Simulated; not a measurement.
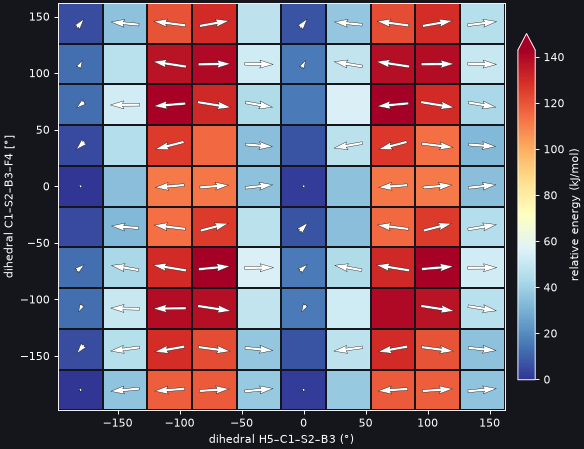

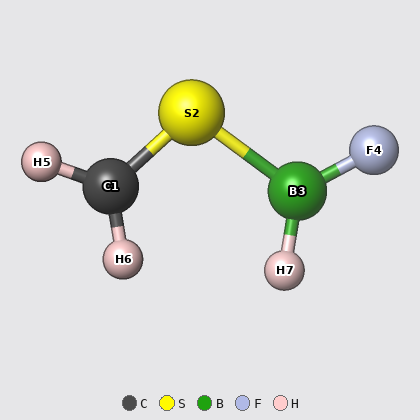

Energy landscape of CH3BFS, SMILES [CH2+]SBF, charge +1. Coordinates scanned: (1) dihedral H5–C1–S2–B3; (2) dihedral C1–S2–B3–F4. Nothing is relaxed (all other coordinates rigid). Grid: 10 × 10 points; 83 points were computed and 17 follow by symmetry. All energies are given in kJ/mol relative to the relaxed molecule at the same level. Energies and slopes of some neighbouring points disagree (a jump in structure or state, or too coarse a mesh). Method: RKS PBE0-D4/def2-TZVP.

The picture shows one coloured cell a grid point, arrows along the force (downhill), their lengths compressed, one colour for all values above the top of the scale. The second picture is the structure at the lowest point.

Question: What does the map say about the system?

Answer: The lowest grid point is at dihedral H5–C1–S2–B3 = −180°, dihedral C1–S2–B3–F4 = −180°, −0.11 kJ/mol from the relaxed molecule at the same level. Some other grid points that lie below all their computed neighbours, which need not make them true minima: dihedral H5–C1–S2–B3 = −180°, dihedral C1–S2–B3–F4 = 0° (0.11 kJ/mol higher); dihedral H5–C1–S2–B3 = 0°, dihedral C1–S2–B3–F4 = −180° (1.7 kJ/mol higher); dihedral H5–C1–S2–B3 = 0°, dihedral C1–S2–B3–F4 = 0° (1.7 kJ/mol higher). The highest grid point, dihedral H5–C1–S2–B3 = 72°, dihedral C1–S2–B3–F4 = 72°, lies 143 kJ/mol above the lowest.

The input of one point:

```yaml
crystal:
  periodic: [false, false, false]
  atoms:
    - { symbol: C, position_ang: [-0.545964, 1.212365, -0.26427] }
    - { symbol: S, position_ang: [0.966608, 0.658511, -0.122184] }
    - { symbol: B, position_ang: [0.656074, -1.223114, 0.267396] }
    - { symbol: F, position_ang: [1.71029, -1.939055, 0.435665] }
    - { symbol: H, position_ang: [-0.693788, 2.26732, -0.488195] }
    - { symbol: H, position_ang: [-1.418398, 0.572705, -0.144747] }
    - { symbol: H, position_ang: [-0.470733, -1.581015, 0.323101] }
total_charge: 1
basis:
  gaussian: { orbitals: def2-TZVP }
hamiltonian:
  xc: pbe0
  dispersion: d4
output:
  forces: true
```

Time for the 83 points that were run: 6.4 min on 1 thread of Arm Neoverse V2, with other jobs on the host.
